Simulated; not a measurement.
C₄H₆N₂Se

The calculation's input:

```
crystal:
  periodic: [false, false, false]
  atoms:
    - symbol: C
      position_ang: [0.805637, -0.617534, 0.182650]
    - symbol: C
      position_ang: [1.835973, 0.190245, -0.408288]
    - symbol: C
      position_ang: [1.748045, 0.352148, -1.764174]
    - symbol: C
      position_ang: [-0.127552, -1.110088, -0.713478]
    - symbol: "N"
      position_ang: [0.772055, -0.936175, 1.535983]
    - symbol: N
      position_ang: [-1.210405, -1.916759, -0.335400]
    - symbol: Se
      position_ang: [0.306883, -0.569764, -2.491651]
    - symbol: H
      position_ang: [1.045661, -0.173722, 2.148676]
    - symbol: H
      position_ang: [-0.132580, -1.324453, 1.797890]
    - symbol: H
      position_ang: [2.633656, 0.644008, 0.187138]
    - symbol: H
      position_ang: [2.413811, 0.937820, -2.398776]
    - symbol: H
      position_ang: [-1.093911, -2.902176, -0.574622]
    - symbol: H
      position_ang: [-2.105504, -1.601523, -0.706045]
basis:
  gaussian: {orbitals: def2-SVPD}
hamiltonian: {xc: pbe0}
output: {forces: true, orbitals: {seedname: orbitals}}
```

Run with:

```sh
dft run input.yaml --threads 2 --pin off --max-ram 5220MiB --events-out events.jsonl --progress --plain --runs-dir runs
```

Geometry: r2SCAN-D4/def2-SVP.

These are results of isolated molecule in a Gaussian basis; Kohn-Sham density functional theory, functional PBE0, not measurements.

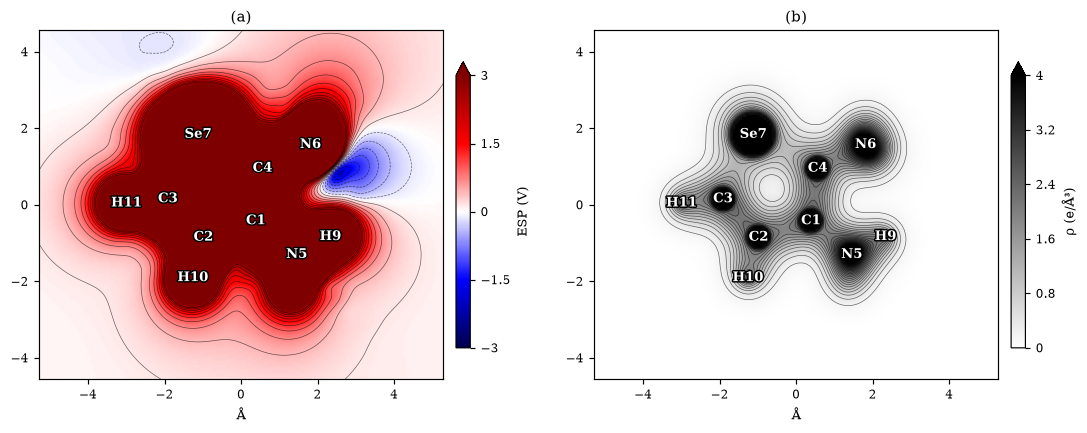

Figure 1. (a) molecular electrostatic potential; (b) total electron density on the plane of atoms N6, C4 and Se7.

Q: What does the map show?

A: Atoms in the plane: C, N, Se and H. C–C (1.37 Å): the density is about 2.1 e/Å³ at the midpoint. C–N (1.39 Å): the density is about 2.2 e/Å³ at the midpoint. C–Se (1.86 Å): ρ at the midpoint is about 1.2 e/Å³. N–H (1.02 Å): ρ at the midpoint is about 2.8 e/Å³. C–C (1.44 Å): ρ is about 1.9 e/Å³ halfway. In this plane, outside the dense part of the molecule, the potential is most negative (−1.6 V) near N6.

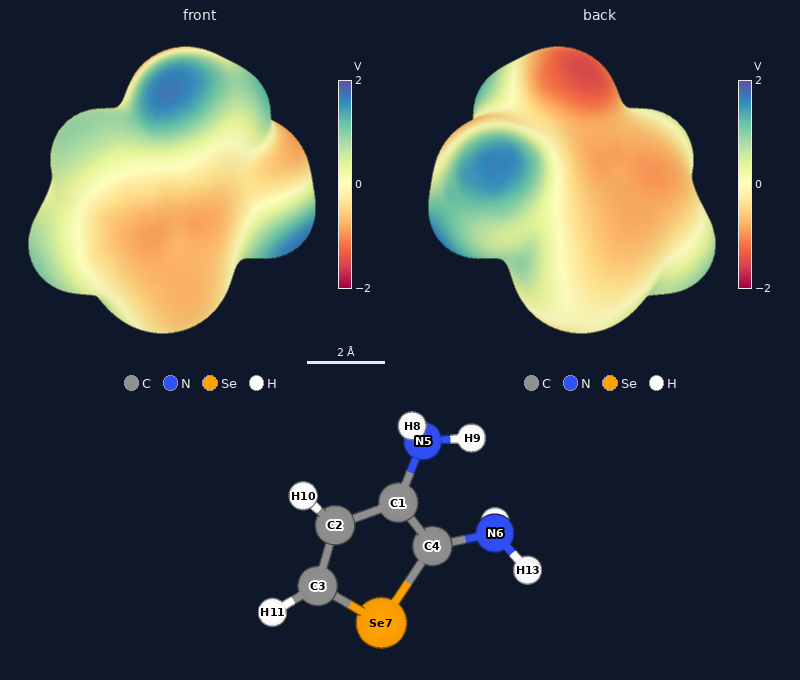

Figure 2. The molecular electrostatic potential painted on the density surface at 0.002 e/bohr³, seen from the front and from behind; the colour scale runs from red (negative) to blue (positive). The bare structure is drawn below in the same view.

Q: Describe the electrostatic potential map.

A: The most negative region (about −1.4 V) lies over N5, the most positive (about +1.7 V) over H8 and H13. N5 is a likely acceptor of a hydrogen bond.

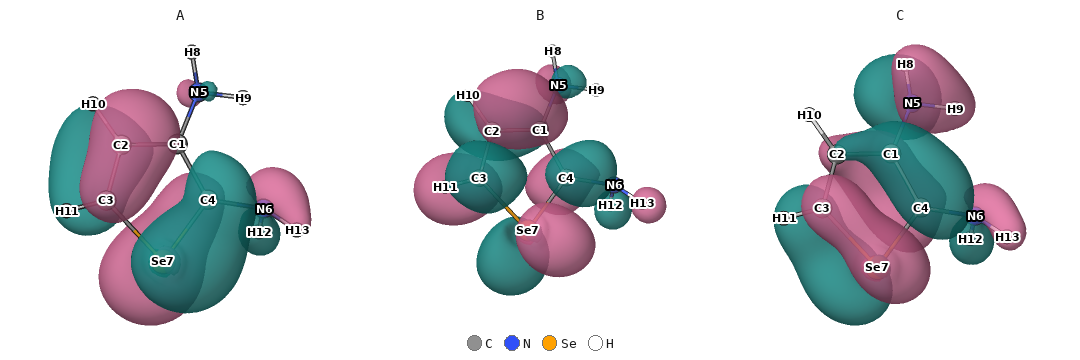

Figure 3. Three frontier orbitals at ±0.08 Å⁻³ᐟ² (teal and pink are the two phases), in no order.

Q: Which picture is the HOMO−1, the HOMO and the LUMO?

A: A is the HOMO−1 (−6.52 eV). It lies mainly on Se7 (about 35 %), C2 (about 25 %), C3 (about 15 %) and C4 (about 10 %). C is the HOMO (−5.65 eV). By Hirshfeld shares it lies mainly on N5 (about 20 %), C4 (about 20 %), Se7 (about 20 %), C1 (about 15 %) and C3 (about 10 %). B is the LUMO (−0.42 eV). Its weight (Hirshfeld) is mainly on C3 (about 25 %), Se7 (about 20 %), C2 (about 15 %), C4 (about 15 %) and C1 (about 10 %).

Q: What is the HOMO–LUMO gap?

A: 5.23 eV between the orbital energies.

The run behind this (13 atoms in its input) took 24 s on 2 threads of Intel Xeon at 2.5 GHz (Skylake/Cascade Lake). The host was shared, so the time is rough. The program was a development build.
